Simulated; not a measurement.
# C2H6AsGa: atomisation energy, by script

The task is an atomisation energy, for C2H6AsGa.

Program: the Python package of the program. Level of theory: PBE0/cc-pVDZ. These are calculated values, not measurements.

## 1. The structure

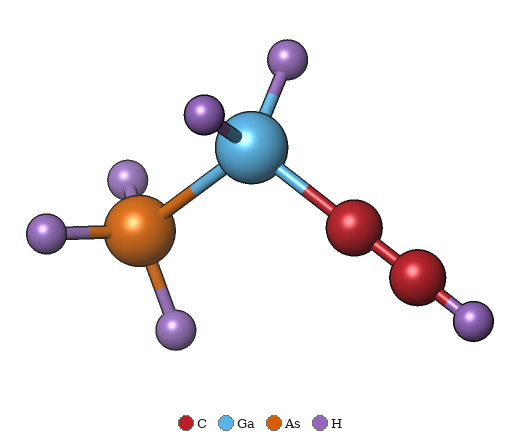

The structure that the script starts from, seen from a chosen angle (carbon red, gallium blue, arsenic orange, hydrogen purple).

The script holds or builds the structure itself.

## 2. The code

The input, tae_c2h6asga.py:

```python
# -*- coding: utf-8 -*-
"""Atomisation energy of C2H6AsGa at the given geometry."""

from collections import Counter

import dft as az

BASIS_SET = "cc-pVDZ"
XC = "PBE0"


def total_energy(molecule, charge=0, unpaired=0):
    calc = molecule.calculation().basis(gaussian=BASIS_SET).functional(XC)
    if charge:
        calc = calc.charge(charge)
    if unpaired:
        calc = calc.spin("collinear", total=unpaired)
    return calc.run().report["free_energy_ev"]

mol = (
    az.Crystal.molecule()
    .atom("C", (2.6685, -0.9945, -0.1662))
    .atom("C", (1.7358, -0.2587, 0.0368))
    .atom("Ga", (0.2269, 0.9282, 0.3639))
    .atom("As", (-1.8521, -0.2265, -0.2268))
    .atom("H", (3.4874, -1.6406, -0.3445))
    .atom("H", (0.1913, 1.335, 1.9215))
    .atom("H", (0.3802, 2.2531, -0.5383))
    .atom("H", (-2.5765, 0.5805, -1.3533))
    .atom("H", (-1.501, -1.6627, -0.7359))
    .atom("H", (-2.7605, -0.3139, 1.0429))
)

# Hund ground states
unpaired = {"C": 2, "Ga": 1, "As": 3, "H": 1}
counts = Counter(site.symbol for site in mol.cartesian_sites)
atom_energy = {s: total_energy(az.Crystal.molecule().atom(s, (0, 0, 0)), 0, unpaired[s]) for s in counts}
whole = total_energy(mol, 0, 0)
for s, e in atom_energy.items():
    print(f"{s:2s} x{counts[s]}  {e:14.5f} eV")
print(f"C2H6AsGa: {whole:.5f} eV")
split = sum(counts[s] * e for s, e in atom_energy.items()) - whole
print(f"atomisation energy (no zero-point term): {96.485332 * split:.1f} kJ/mol, {split / sum(counts.values()):.3f} eV an atom")
```

## 3. The run

Run with:

```
$ python tae_c2h6asga.py
```

What it wrote:

```text
C  x2     -1028.56355 eV
Ga x1    -52368.92050 eV
As x1    -60831.41277 eV
H  x6       -13.61358 eV
C2H6AsGa: -115369.17995 eV
atomisation energy (no zero-point term): 2898.2 kJ/mol, 3.004 eV an atom
```

Wall time 8 s (1 thread of Arm Neoverse V1, shared host); peak memory 0.34 GiB.

## 4. The engine's runs

One row for each of the 5 runs:

| run | system | unpaired or total moment | energy (eV) | <S²> | SCF cycles | CPU time (s) |
| --- | --- | --- | --- | --- | --- | --- |
| 1 | C | 2 | -1028.5635 | 2.00 | 10 | 0.11 |
| 2 | Ga | 1 | -52368.9205 | 0.75 | 10 | 0.34 |
| 3 | As | 3 | -60831.4128 | 3.75 | 10 | 0.33 |
| 4 | H | 1 | -13.6136 | 0.75 | 6 | 0.04 |
| 5 | C2H6AsGa | not set | -115369.1800 | 0.00 | 17 | 6.7 |

Totals carry meaning only in balanced differences at one level of theory.

## 5. What came out

```
                         quantity          value
atomisation energy, no zero point  2898.2 kJ/mol
                    runs compared              5
```

Zero-point motion and spin-orbit terms of the atoms are left out, and both would lower it. 2898.2 kJ/mol from the electronic energies, without the zero-point term. The geometry is a force-field or estimated start, not a minimum of this method, and the basis set is short of its limit. All parts are taken at fixed geometry, without zero-point energy.
